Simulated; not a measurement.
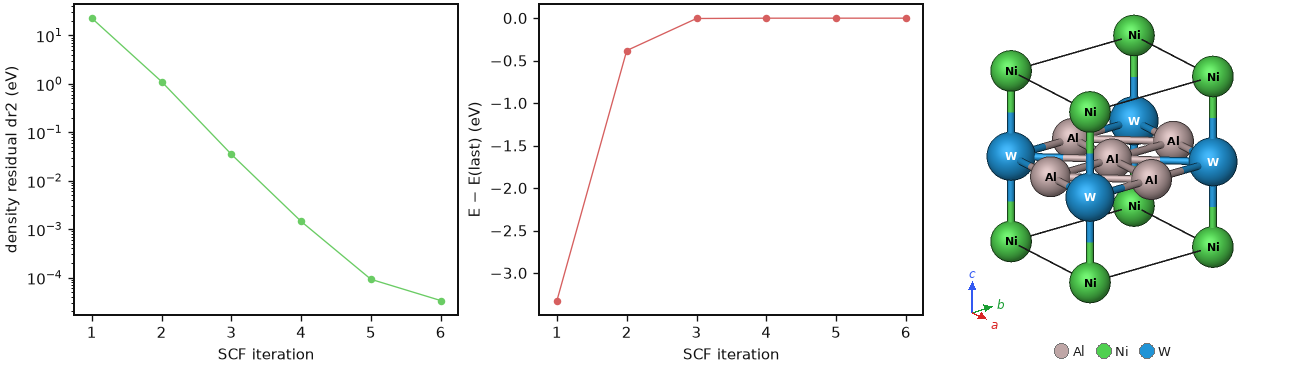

Beside the plot: the structure in its conventional cell.

The plot shows the SCF iterations of a calculation: density residual dr2, Harris–Foulkes energy less its last value.

Al3NiW (5 atoms in the cell), run with an electronic-structure code.

```
crystal:
  lattice:
    - [5.3127254445, 0.0, 0.0]
    - [-2.6563627223, 4.6009551983, 0.0]
    - [0.0, 0.0, 4.5640378835]
  atoms:
    - { symbol: Al, position: [0.5, 0.0, 0.5] }
    - { symbol: Al, position: [0.0, 0.5, 0.5] }
    - { symbol: Al, position: [0.5, 0.5, 0.5] }
    - { symbol: Ni, position: [0.0, 0.0, 0.0] }
    - { symbol: W, position: [0.0, 0.0, 0.5] }
basis:
  ecutwfc: 420
kpoints:
  mp_grid: { grid: [12, 12, 8] }
hamiltonian:
  xc: pbe
scf:
  occupations: { method: gaussian, width: 0.1 }
  initial_density: { chi_scale: 0.1 }
  algorithm: direct_min
output:
  forces: true
  eigenvalues: true
  stress: true
```

Launched with:
```bash
dft run input.yaml --threads 1 --pin off --max-ram 2560MiB --backend cpu --events-out ev --progress --plain --runs-dir out
```

**How did this run end?**

It did not finish: the time limit cut it off after 6 iterations. The residual is still falling at the last step (down to 3 × 10⁻⁵). From the first spectrum the program read the system as a metal and chose the Kerker preconditioner.

Cost: the run behind this (5 atoms in its input) was stopped at its time limit after 2.6 min of wall time on one thread of Arm Neoverse N1, with a peak memory of 0.76 GiB. The host was shared, so the time is rough. The program was a development build.
